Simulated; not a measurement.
# Si3WN: a trial structure relaxed

Aim: relax a trial structure of Si3WN and see where it ends.

Program: an electronic-structure code. Level of theory: DFT PBE, scalar-relativistic, plane waves, PAW. These are calculated values, not measurements.

3 further runs of the same task are left out: 2 that didn't finish, 1 set aside as unsound or not needed.

### 1 The starting structure

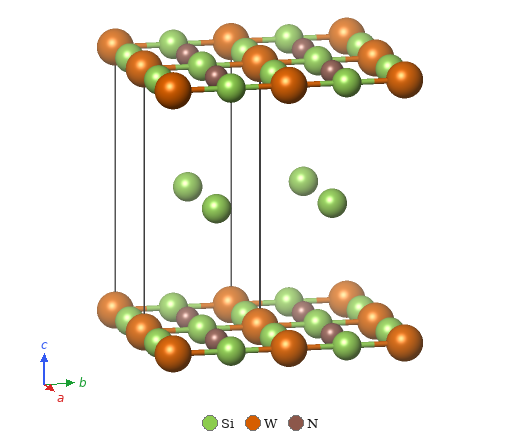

The starting structure, seen slightly off an axis (silicon green, tungsten orange, nitrogen brown). 2×2×1 cells are drawn. Atoms on the faces are drawn again on the opposite ones.

Structure file:

```cif
data_structure
_symmetry_space_group_name_H-M 'P 1'
_symmetry_Int_Tables_number 1
_cell_length_a 4.1220
_cell_length_b 4.1220
_cell_length_c 9.2576
_cell_angle_alpha 90.000
_cell_angle_beta 90.000
_cell_angle_gamma 90.000
_cell_volume 157.30
loop_
_atom_site_label
_atom_site_type_symbol
_atom_site_fract_x
_atom_site_fract_y
_atom_site_fract_z
_atom_site_occupancy
Si1 Si 0.50000 0.50000 0.50000 1
Si2 Si 0.00000 0.50000 0.00000 1
Si3 Si 0.50000 0.00000 0.00000 1
W1 W 0.00000 0.00000 0.00000 1
N1 N 0.50000 0.50000 0.00000 1
```

Recipe of the guess: random cell by space group and Wyckoff sites (P4/mmm, No. 123). Its size is a rough estimate.

### 2 The guess as it stands, on a coarse mesh

input.yaml reads:

```yaml
crystal:
  lattice:
    - [4.12201605, 0.0, 0.0]
    - [0.0, 4.12201605, 0.0]
    - [0.0, 0.0, 9.25759293]
  atoms:
    - { symbol: Si, position: [0.5, 0.5, 0.5] }
    - { symbol: Si, position: [0.0, 0.5, 0.0] }
    - { symbol: Si, position: [0.5, 0.0, 0.0] }
    - { symbol: W, position: [0.0, 0.0, 0.0] }
    - { symbol: "N", position: [0.5, 0.5, 0.0] }
basis:
  ecutwfc: 420
kpoints:
  mp_grid: { grid: [4, 4, 2] }
hamiltonian:
  xc: pbe
scf:
  occupations: { method: gaussian, width: 0.1 }
  lower_state_search: "off"
output:
  forces: true
  stress: true
  eigenvalues: true
```

Started as:

```console
> dft run input.yaml --threads 1 --pin off --max-ram 2560MiB --backend cpu --events-out ev --progress --plain --runs-dir out
```

Log (excerpt; [...] marks lines left out):

```text
Warning: RAYON_NUM_THREADS=1 ignored (pool sized by the plan → 1); use --threads N
[...]
Pseudopotentials: kind: paw
Pseudopotential: Si, paw, valence charge 4, recommended cutoff 420 eV (normal), Si.paw
Pseudopotential: W, paw, valence charge 14, recommended cutoff 420 eV (normal), W.paw
Pseudopotential: N, paw, valence charge 5, recommended cutoff 420 eV (normal), N.paw
Functional definition: PBE
[...]
Crystal: 5 atoms, lattice volume = 157.296 Å³
Basis set: ecut = 420 eV, 3071 PW (Γ), exchange–correlation on 60×60×128 points (8 copies of the dense FFT grid, shifted against one another)
Bands: 21, of which v1, the nominal top of the filled ones, is band 16 counted from 1 (15 counted from 0)
Symmetry: 16 space group operations
[...]
--- Forces (eV/Å), atoms counted from 1 ---
  atom   1  Si    -0.00000000     0.00000000     0.00000000
  atom   2  Si    -0.00000000     0.00000000     0.00000000
  atom   3  Si     0.00000000     0.00000000     0.00000000
  atom   4  W     -0.00000000    -0.00000000     0.00000000
  atom   5  N      0.00000000     0.00000000     0.00000000
[...]
--- Stress (GPa, compression-positive) ---
       27.101659       0.000000       0.000000
        0.000000      27.101659       0.000000
        0.000000       0.000000      -1.780510
  P = ⅓ Tr σ = 17.4743 GPa (174.743 kbar)
--- Band table (eV; the first three rows and the last of 12) ---
  k-point 0: bands = ["-69.6808", "-34.6732", "-34.6732", "-33.9718", "-13.2202", "-4.7356", "-4.2555", "-4.1225", "-3.3489", "-3.3489", "-1.3160", "0.4740", "2.0107", "2.0107", "2.5005", "2.5461", "4.3066", "4.3066", "4.3398", "5.2419", "6.2976"]
[...]
```

It took 3.6 s on 1 thread of Intel Xeon Platinum 8259CL at 2.50GHz (Skylake/Cascade Lake), shared host; peak memory 0.45 GiB.

The probe gives pressure 17.5 GPa, largest force 0.00 eV/Å, gap on this mesh none (metal). A guess like this is first relaxed loosely on the coarse mesh.

### 3 Coarse relaxation

Edit input.yaml of step 2 so:

```diff
@@ -24 +24,6 @@
   eigenvalues: true
+relax:
+  adjacent_minimum: "off"
+  f_tol: 0.04
+  max_steps: 70
+  cell: { stress_tol: 0.4 }
```

Started as:

```console
> dft run input.yaml --threads 1 --pin off --max-ram 2560MiB --backend cpu --events-out ev --progress --plain --runs-dir out
```

Log:

```text
Warning: RAYON_NUM_THREADS=1 ignored (pool sized by the plan → 1); use --threads N
Engine: dft, x86_64-unknown-linux-gnu
Pseudopotentials: kind: paw
Pseudopotential: Si, paw, valence charge 4, recommended cutoff 420 eV (normal), Si.paw
Pseudopotential: W, paw, valence charge 14, recommended cutoff 420 eV (normal), W.paw
Pseudopotential: N, paw, valence charge 5, recommended cutoff 420 eV (normal), N.paw
Functional definition: PBE
  parameter kappa = 0.804
  parameter beta = 0.06672455060314922
  exchange = pbe_x(kappa = kappa, mu = beta*pi^2/3)
  correlation = pbe_c(beta = beta)
Crystal: 5 atoms, lattice volume = 157.296 Å³
Basis set: ecut = 420 eV, 3071 PW (Γ), exchange–correlation on 60×60×128 points (8 copies of the dense FFT grid, shifted against one another)
Bands: 21, of which v1, the nominal top of the filled ones, is band 16 counted from 1 (15 counted from 0)
Symmetry: 16 space group operations
Space group: P4/mmm (ITA 123), of the structure as read, at distance tolerance 5.4e-5 Å
k-points: 12 of 32
Non-local potential: Si, projectors of the file, l = 0: 2, l = 1: 2, l = 2: 2
Non-local potential: W, projectors of the file, l = 0: 3, l = 1: 2, l = 2: 2, l = 3: 1
Non-local potential: N, projectors of the file, l = 0: 2, l = 1: 2, l = 2: 1
PAW form: soft (Blöchl's): semilocal exchange-correlation on the pseudo side does not see the compensation charge
PAW one-centre angular grid: Si, 110 points (default); XC on 64 Gauss nodes
PAW one-centre angular grid: W, 590 points (default); XC on 64 Gauss nodes
PAW one-centre angular grid: N, 110 points (default); XC on 64 Gauss nodes
Initial density: superposition of atomic densities (neutral atoms: chi_scale 0, normalization atom), corrected by the library's trained network
Initial wavefunctions: pseudopotential atomic-orbital guess
Functional: x = pbe(κ = 0.804, μ = 0.2195149727645171), c = pbe(β = 0.06672455060314922)
SCF iter   1: F=—  HF=-12659.814170 eV  |F-HF|=—  |Δ(HF+E_count)|=         —  Δρ=2.81e-2  dr2=3.97e0  ethr=1.77e-3  ⟨swp⟩=6.4  Hψ=1374  notcnv=0
preconditioner: auto → LDOS  [metal: Δε(μ)=0.055 eV  Ē_g=5.839 eV  σ=0.100 eV  W_gap=0.28  n_scr=26 (ndim 8)  ℏωp=14.2 eV  f_vac=0.188  D(μ)=6.27/eV (n_scr^D=54)  β→1.0]
SCF iter   2: F=—  HF=-12659.576156 eV  |F-HF|=—  |Δ(HF+E_count)|=   2.38e-1  Δρ=7.85e-3  dr2=2.62e-1  ethr=1.77e-3  ⟨swp⟩=3.3  Hψ=536  notcnv=0  defer=3
SCF iter   3: F=—  HF=-12659.589968 eV  |F-HF|=—  |Δ(HF+E_count)|=   1.38e-2  Δρ=1.73e-3  dr2=4.70e-3  ethr=8.45e-4  ⟨swp⟩=2.2  Hψ=319  notcnv=0  defer=3
SCF iter   4: F=—  HF=-12659.590122 eV  |F-HF|=—  |Δ(HF+E_count)|=   1.54e-4  Δρ=5.95e-4  dr2=1.30e-3  ethr=1.52e-5  ⟨swp⟩=2.6  Hψ=432  notcnv=0  defer=3
SCF iter   5: F=—  HF=-12659.590453 eV  |F-HF|=—  |Δ(HF+E_count)|=   3.31e-4  Δρ=3.19e-4  dr2=3.99e-4  ethr=4.19e-6  ⟨swp⟩=2.1  Hψ=337  notcnv=0  defer=3
SCF iter   6: F=—  HF=-12659.590507 eV  |F-HF|=—  |Δ(HF+E_count)|=   5.37e-5  Δρ=1.91e-4  dr2=1.42e-4  ethr=1.29e-6  ⟨swp⟩=1.1  Hψ=250  notcnv=0  defer=3
SCF iter   7: F=—  HF=-12659.590534 eV  |F-HF|=—  |Δ(HF+E_count)|=   2.69e-5  Δρ=7.38e-5  dr2=2.63e-5  ethr=4.57e-7  ⟨swp⟩=1.6  Hψ=267  notcnv=0  defer=3
SCF iter   8: F=—  HF=-12659.590619 eV  |F-HF|=—  |Δ(HF+E_count)|=   8.56e-5  Δρ=1.96e-5  dr2=2.05e-6  ethr=8.47e-8  ⟨swp⟩=1.7  Hψ=278  notcnv=0  defer=3
SCF iter   9: F=—  HF=-12659.590619 eV  |F-HF|=—  |Δ(HF+E_count)|=   1.84e-8  Δρ=4.37e-6  dr2=1.01e-7  ethr=6.61e-9  ⟨swp⟩=1.0  Hψ=249  notcnv=0  defer=3
SCF iter  10: F=-12659.590619 eV  HF=-12659.590619 eV  |F-HF|=1.19e-9  |Δ(HF+E_count)|=   3.30e-9  Δρ=5.88e-7  dr2=1.93e-9  ethr=3.23e-10  ⟨swp⟩=5.7  Hψ=878  notcnv=0
SCF 1 converged in 10 iterations: F = -12659.590619 eV  dr2 = 1.93e-9
relax step   1: F+E_penalty+E_count = -12659.59061911 eV  Δ(F+E_penalty+E_count) = +0.000e0 eV  max|allowed force component| = 1.420e-30 eV/Å  Δτ_max = 0.0000 Å  P = +17.474 GPa  Ω = 157.296 Å³  (10 SCF iters, dr2 threshold 1.00e-7 eV, accepted)
[... from here on, the SCF cycles and remarks between the steps are left out ...]
relax step   2: F+E_penalty+E_count = -12661.55004546 eV  Δ(F+E_penalty+E_count) = -1.959e0 eV  max|allowed force component| = 7.100e-30 eV/Å  Δτ_max = 0.0000 Å  P = +8.583 GPa  Ω = 171.659 Å³  energy of the carried Pulay correction = -4.959e-3 eV  (9 SCF iters, dr2 threshold 5.00e-7 eV, accepted)
relax step   3: F+E_penalty+E_count = -12662.45662653 eV  Δ(F+E_penalty+E_count) = -9.066e-1 eV  max|allowed force component| = 6.469e-30 eV/Å  Δτ_max = 0.0000 Å  P = +1.792 GPa  Ω = 183.529 Å³  energy of the carried Pulay correction = -8.328e-3 eV  (9 SCF iters, dr2 threshold 5.00e-7 eV, accepted)
relax step   4: F+E_penalty+E_count = -12662.71247239 eV  Δ(F+E_penalty+E_count) = -2.558e-1 eV  max|allowed force component| = 9.180e-30 eV/Å  Δτ_max = 0.0000 Å  P = -0.700 GPa  Ω = 182.849 Å³  energy of the carried Pulay correction = -7.164e-3 eV  (7 SCF iters, dr2 threshold 5.00e-7 eV, accepted)
relax step   5: F+E_penalty+E_count = -12662.92818397 eV  Δ(F+E_penalty+E_count) = -2.157e-1 eV  max|allowed force component| = 5.147e-30 eV/Å  Δτ_max = 0.0000 Å  P = -1.807 GPa  Ω = 176.071 Å³  energy of the carried Pulay correction = -3.976e-3 eV  (7 SCF iters, dr2 threshold 5.00e-7 eV, accepted)
relax step   6: F+E_penalty+E_count = -12663.20120455 eV  Δ(F+E_penalty+E_count) = -2.730e-1 eV  max|allowed force component| = 6.311e-30 eV/Å  Δτ_max = 0.0000 Å  P = -2.555 GPa  Ω = 167.437 Å³  energy of the carried Pulay correction = -7.606e-5 eV  (7 SCF iters, dr2 threshold 5.00e-7 eV, accepted)
relax step   7: F+E_penalty+E_count = -12663.55697387 eV  Δ(F+E_penalty+E_count) = -3.558e-1 eV  max|allowed force component| = 6.488e-30 eV/Å  Δτ_max = 0.0000 Å  P = -3.195 GPa  Ω = 157.916 Å³  energy of the carried Pulay correction = +4.306e-3 eV  (7 SCF iters, dr2 threshold 5.00e-7 eV, accepted)
relax step   8: F+E_penalty+E_count = -12664.00044890 eV  Δ(F+E_penalty+E_count) = -4.435e-1 eV  max|allowed force component| = 6.593e-30 eV/Å  Δτ_max = 0.0000 Å  P = -3.804 GPa  Ω = 148.217 Å³  energy of the carried Pulay correction = +8.956e-3 eV  (7 SCF iters, dr2 threshold 5.00e-7 eV, accepted)
relax step   9: F+E_penalty+E_count = -12664.52352221 eV  Δ(F+E_penalty+E_count) = -5.231e-1 eV  max|allowed force component| = 6.479e-30 eV/Å  Δτ_max = 0.0000 Å  P = -4.308 GPa  Ω = 138.522 Å³  energy of the carried Pulay correction = +1.383e-2 eV  (7 SCF iters, dr2 threshold 5.00e-7 eV, accepted)
relax step  10: F+E_penalty+E_count = -12665.10332042 eV  Δ(F+E_penalty+E_count) = -5.798e-1 eV  max|allowed force component| = 1.366e-29 eV/Å  Δτ_max = 0.0000 Å  P = -4.537 GPa  Ω = 128.814 Å³  energy of the carried Pulay correction = +1.898e-2 eV  (8 SCF iters, dr2 threshold 5.00e-7 eV, accepted)
relax step  11: F+E_penalty+E_count = -12665.72662820 eV  Δ(F+E_penalty+E_count) = -6.233e-1 eV  max|allowed force component| = 1.112e-29 eV/Å  Δτ_max = 0.0000 Å  P = -4.353 GPa  Ω = 119.167 Å³  energy of the carried Pulay correction = +2.440e-2 eV  (7 SCF iters, dr2 threshold 5.00e-7 eV, accepted)
relax step  12: F+E_penalty+E_count = -12666.37815663 eV  Δ(F+E_penalty+E_count) = -6.515e-1 eV  max|allowed force component| = 1.242e-30 eV/Å  Δτ_max = 0.0000 Å  P = -3.601 GPa  Ω = 109.464 Å³  energy of the carried Pulay correction = +3.021e-2 eV  (6 SCF iters, dr2 threshold 5.00e-7 eV, accepted)
relax step  13: F+E_penalty+E_count = -12667.20438184 eV  Δ(F+E_penalty+E_count) = -8.262e-1 eV  max|allowed force component| = 3.203e-29 eV/Å  Δτ_max = 0.0000 Å  P = -2.936 GPa  Ω = 99.725 Å³  energy of the carried Pulay correction = +3.643e-2 eV  (9 SCF iters, dr2 threshold 5.00e-7 eV, accepted)
relax step  14: F+E_penalty+E_count = -12668.90319037 eV  Δ(F+E_penalty+E_count) = -1.699e0 eV  max|allowed force component| = 1.242e-30 eV/Å  Δτ_max = 0.0000 Å  P = -1.846 GPa  Ω = 90.587 Å³  energy of the carried Pulay correction = +4.272e-2 eV  (6 SCF iters, dr2 threshold 5.00e-7 eV, accepted)
relax step  15: F+E_penalty+E_count = -12670.17380879 eV  Δ(F+E_penalty+E_count) = -1.271e0 eV  max|allowed force component| = 2.072e-29 eV/Å  Δτ_max = 0.0000 Å  P = +6.159 GPa  Ω = 81.410 Å³  energy of the carried Pulay correction = +4.946e-2 eV  (7 SCF iters, dr2 threshold 5.00e-7 eV, accepted)
relax step  16: F+E_penalty+E_count = -12670.83842643 eV  Δ(F+E_penalty+E_count) = -6.646e-1 eV  max|allowed force component| = 4.165e-29 eV/Å  Δτ_max = 0.0000 Å  P = +5.324 GPa  Ω = 80.127 Å³  energy of the carried Pulay correction = +5.128e-2 eV  (7 SCF iters, dr2 threshold 5.00e-7 eV, accepted)
relax step  17: F+E_penalty+E_count = -12670.84273678 eV  Δ(F+E_penalty+E_count) = -4.310e-3 eV  max|allowed force component| = 8.125e-30 eV/Å  Δτ_max = 0.0000 Å  P = +7.114 GPa  Ω = 78.516 Å³  energy of the carried Pulay correction = +5.339e-2 eV  (6 SCF iters, dr2 threshold 5.00e-7 eV, accepted)
relax step  18: F+E_penalty+E_count = -12671.01857569 eV  Δ(F+E_penalty+E_count) = -1.758e-1 eV  max|allowed force component| = 8.480e-30 eV/Å  Δτ_max = 0.0000 Å  P = -3.514 GPa  Ω = 84.453 Å³  energy of the carried Pulay correction = +4.885e-2 eV  (7 SCF iters, dr2 threshold 5.00e-7 eV, accepted)
relax step  19: F+E_penalty+E_count = -12671.11861312 eV  Δ(F+E_penalty+E_count) = -1.000e-1 eV  max|allowed force component| = 2.524e-30 eV/Å  Δτ_max = 0.0000 Å  P = -1.862 GPa  Ω = 82.037 Å³  energy of the carried Pulay correction = +5.060e-2 eV  (6 SCF iters, dr2 threshold 5.00e-7 eV, accepted)
relax step  20: F+E_penalty+E_count = -12671.12970522 eV  Δ(F+E_penalty+E_count) = -1.109e-2 eV  max|allowed force component| = 1.381e-30 eV/Å  Δτ_max = 0.0000 Å  P = +0.694 GPa  Ω = 80.634 Å³  energy of the carried Pulay correction = +5.162e-2 eV  (6 SCF iters, dr2 threshold 5.00e-7 eV, accepted)
relax step  21: F+E_penalty+E_count = -12671.13235633 eV  Δ(F+E_penalty+E_count) = -2.651e-3 eV  max|allowed force component| = 3.550e-31 eV/Å  Δτ_max = 0.0000 Å  P = +0.077 GPa  Ω = 80.902 Å³  energy of the carried Pulay correction = +5.140e-2 eV  (6 SCF iters, dr2 threshold 5.00e-7 eV, accepted)
relax step  22: F+E_penalty+E_count = -12671.34657364 eV  Δ(F+E_penalty+E_count) = -2.142e-1 eV  max|allowed force component| = 2.800e-30 eV/Å  Δτ_max = 0.0000 Å  P = +2.532 GPa  Ω = 80.902 Å³  stress off target by 4.08e0 GPa  SCF on the basis re-selected at this cell (its energy is not comparable with the rows above)  (6 SCF iters)
relax step  23: F+E_penalty+E_count = -12671.37127167 eV  Δ(F+E_penalty+E_count) = -2.470e-2 eV  max|allowed force component| = 7.928e-30 eV/Å  Δτ_max = 0.0000 Å  P = +0.428 GPa  Ω = 82.504 Å³  energy of the carried Pulay correction = -1.437e-3 eV  (6 SCF iters, dr2 threshold 5.00e-7 eV, accepted)
relax step  24: F+E_penalty+E_count = -12671.37159076 eV  Δ(F+E_penalty+E_count) = -3.191e-4 eV  max|allowed force component| = 9.999e-30 eV/Å  Δτ_max = 0.0000 Å  P = -0.014 GPa  Ω = 82.846 Å³  energy of the carried Pulay correction = -1.730e-3 eV  (4 SCF iters, dr2 threshold 5.00e-7 eV, accepted)
relax step  25: F+E_penalty+E_count = -12671.37362109 eV  Δ(F+E_penalty+E_count) = -2.030e-3 eV  max|allowed force component| = 9.629e-30 eV/Å  Δτ_max = 0.0000 Å  P = +0.022 GPa  Ω = 82.846 Å³  stress off target by 3.40e-2 GPa  SCF on the basis re-selected at this cell (its energy is not comparable with the rows above)  (4 SCF iters)
basis re-selected at this cell: Δ(F+E_penalty+E_count) = -2.030e-3 eV, ΔP = +0.036 GPa vs the last step (what re-selecting the basis moved, of the pressure what is left beyond the Pulay correction that the steps carried, after the strain that the cell walked since its last selection, with what the two solves' SCF thresholds leave and, on support functions, any second-order correction that the steps lacked; it is no measure of the basis error at this ecutwfc). This SCF's stress stands 3.40e-2 GPa from its target on what of the cell is left free (relax.cell.stress_tol is 4.00e-1 GPa) and its largest allowed force component is 9.63e-30 eV/Å (relax.f_tol is 4.00e-2 eV/Å): within both
SCF converged after 4 iterations
Free energy (F): -12671.373621 eV
Harris-Foulkes:  -12671.373621 eV  (|F-HF|=7.39e-10)
Internal energy: -12671.364996 eV  (E = F + TS)
E sigma→0 (E₀):  -12671.369308 eV
Entropy (-TS):   -0.008625 eV (-1.725 meV/atom)
Fermi energy:    9.860570 eV
--- Per-component energies (eV) ---
  E_band       = -201.449865
  E_kinetic    = 698.005114
  E_local      = -1543.434768  (includes V_loc(G=0)·N_el)
  E_nonlocal   = 127.465602
  E_hartree    = 559.320082
  E_xc         = -489.382500
  E_vxc        = -451.032551  (∫ρ·V_xc dr)
  E_paw        = -10227.440067  (= ΣΔE_a)
  E_vpaw       = -151.092574  (= ΣTr[D̂ρ^β])
  E_aug_tail   = 0.000058  (compensation charges beyond the density's cutoff)
  E_ewald      = -1795.898518
  E_smearing   = -0.008625  (= −TS)
  E_closure    = -0.000000  (closes the sum)
  Σ components = -12671.373621   (vs F -12671.373621, Δ=0.00e0)
--- Forces (eV/Å), atoms counted from 1 ---
  atom   1  Si     0.00000000    -0.00000000     0.00000000
  atom   2  Si     0.00000000    -0.00000000     0.00000000
  atom   3  Si     0.00000000     0.00000000     0.00000000
  atom   4  W      0.00000000    -0.00000000     0.00000000
  atom   5  N      0.00000000    -0.00000000     0.00000000
  max |Σ_I F_I| component: 1.50e-29 eV/Å
--- Stress (GPa, compression-positive) ---
        0.034008      -0.000000       0.000000
       -0.000000       0.034008       0.000000
        0.000000       0.000000      -0.003130
  P = ⅓ Tr σ = 0.0216 GPa (0.216 kbar)
--- Band table (eV; the first three rows and the last of 12) ---
  k-point 0: bands = ["-64.1564", "-28.4316", "-28.2674", "-28.2674", "-8.4569", "0.6465", "1.8163", "1.9755", "2.6066", "2.6066", "7.1589", "8.5563", "8.7828", "8.7828", "9.7122", "10.9404", "11.0839", "11.0839", "12.8163", "12.8163", "12.9342"]
  k-point 1: bands = ["-64.1452", "-28.6817", "-28.2427", "-28.2427", "-7.2958", "-1.5727", "2.9066", "3.9874", "4.2266", "4.2266", "6.2769", "7.5869", "7.5869", "7.7803", "9.4517", "10.0330", "10.0330", "10.6230", "10.6230", "12.1509", "12.8026"]
  k-point 2: bands = ["-64.1564", "-28.4316", "-28.2683", "-28.2674", "-8.4358", "0.2555", "1.6994", "1.8189", "2.6057", "4.1419", "6.5834", "7.6985", "8.1069", "9.1822", "9.4460", "10.9107", "11.0935", "11.5136", "11.9467", "13.1356", "14.2101"]
  k-point 11: bands = ["-64.1452", "-28.6816", "-28.2442", "-28.2442", "-7.2490", "-1.4617", "2.6495", "2.6495", "5.2663", "5.2663", "6.0535", "7.5669", "7.5669", "7.5881", "8.3624", "10.1931", "10.1931", "10.2702", "10.9946", "12.6224", "13.7785"]
--- Relaxed structure (23 steps of the walk, 23 accepted, 2 SCFs on fresh bases) ---
  F+E_penalty+E_count = -12671.37362109 eV   max|allowed force component| = 9.629e-30 eV/Å   (the final SCF, on the basis selected at the relaxed cell)
  cell:  # Å, volume = 82.8464 Å³
    - [5.168247495829313, -2.7023298974558505e-33, 0.0]
    - [-2.7023298974558505e-33, 5.168247495829314, 0.0]
    - [0.0, 0.0, 3.101610550730288]
  atoms:
    - { symbol: Si, position: [0.49999999999999994, 0.5, 0.49999999999999994] }
    - { symbol: Si, position: [-3.2318175491069307e-35, 0.5, 0.0] }
    - { symbol: Si, position: [0.49999999999999994, -1.3952123607813449e-36, 0.0] }
    - { symbol: W, position: [4.75688595435621e-35, -8.273267669152784e-36, 0.0] }
    - { symbol: N, position: [0.49999999999999994, 0.5, 0.0] }
```

Wall time 1.9 min (1 thread of Intel Xeon Platinum 8259CL at 2.50GHz (Skylake/Cascade Lake), shared host); peak memory 0.46 GiB.

The steps of the relaxation:

| step | E - E(step 1) (eV/cell) | largest force component (eV/Å) | pressure (GPa) | volume (Å³) |
| --- | --- | --- | --- | --- |
| 1 | 0.0000 | 0.0000 | 17.47 | 157.30 |
| 2 | -1.9594 | 0.0000 | 8.58 | 171.66 |
| 3 | -2.8660 | 0.0000 | 1.79 | 183.53 |
| 4 | -3.1219 | 0.0000 | -0.70 | 182.85 |
| 5 | -3.3376 | 0.0000 | -1.81 | 176.07 |
| 6 | -3.6106 | 0.0000 | -2.56 | 167.44 |
| 7 | -3.9664 | 0.0000 | -3.20 | 157.92 |
| 8 | -4.4098 | 0.0000 | -3.80 | 148.22 |
| 9 | -4.9329 | 0.0000 | -4.31 | 138.52 |
| 10 | -5.5127 | 0.0000 | -4.54 | 128.81 |
| 11 | -6.1360 | 0.0000 | -4.35 | 119.17 |
| 12 | -6.7875 | 0.0000 | -3.60 | 109.46 |
| 13 | -7.6138 | 0.0000 | -2.94 | 99.73 |
| 14 | -9.3126 | 0.0000 | -1.85 | 90.59 |
| 15 | -10.5832 | 0.0000 | 6.16 | 81.41 |
| 16 | -11.2478 | 0.0000 | 5.32 | 80.13 |
| 17 | -11.2521 | 0.0000 | 7.11 | 78.52 |
| 18 | -11.4280 | 0.0000 | -3.51 | 84.45 |
| 19 | -11.5280 | 0.0000 | -1.86 | 82.04 |
| 20 | -11.5391 | 0.0000 | 0.69 | 80.63 |
| 21 | -11.5417 | 0.0000 | 0.08 | 80.90 |
| 22 | -11.7560 | 0.0000 | 2.53 | 80.90 |
| 23 | -11.7807 | 0.0000 | 0.43 | 82.50 |
| 24 | -11.7810 | 0.0000 | -0.01 | 82.85 |
| 25 | -11.7830 | 0.0000 | 0.02 | 82.85 |

Step 1 is the start. Steps 22, 25 each repeat the geometry before them on a plane-wave basis chosen anew, so the energy can jump there without any move.

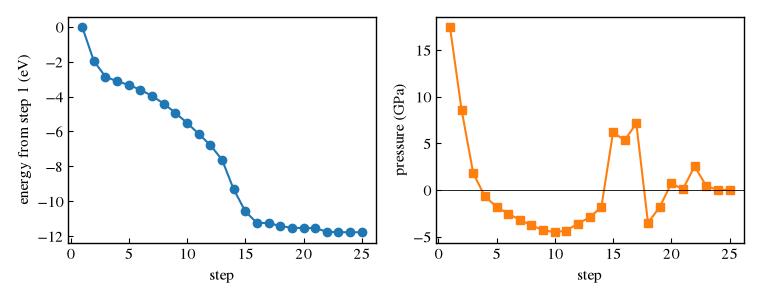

Energy and pressure along the relaxation.

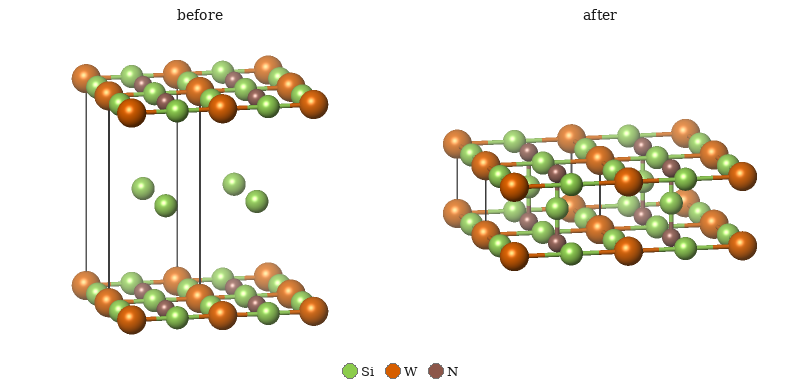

Before and after, at one scale.

|  | before | after | change |
| --- | --- | --- | --- |
| a (Å) | 4.122 | 5.168 | +25.4 % |
| b (Å) | 4.122 | 5.168 | +25.4 % |
| c (Å) | 9.258 | 3.102 | -66.5 % |
| volume (Å³/atom) | 31.46 | 16.57 | -47.3 % |
| shortest distance (Å) | 2.061 | 1.551 | -24.8 % |
| space group (0.01 Å) | P4/mmm | P4/mmm | same |

Forces and stress were held to the start's 16 operations: a distortion of lower symmetry was not tested.

(Part 1 of 3 ends here.)
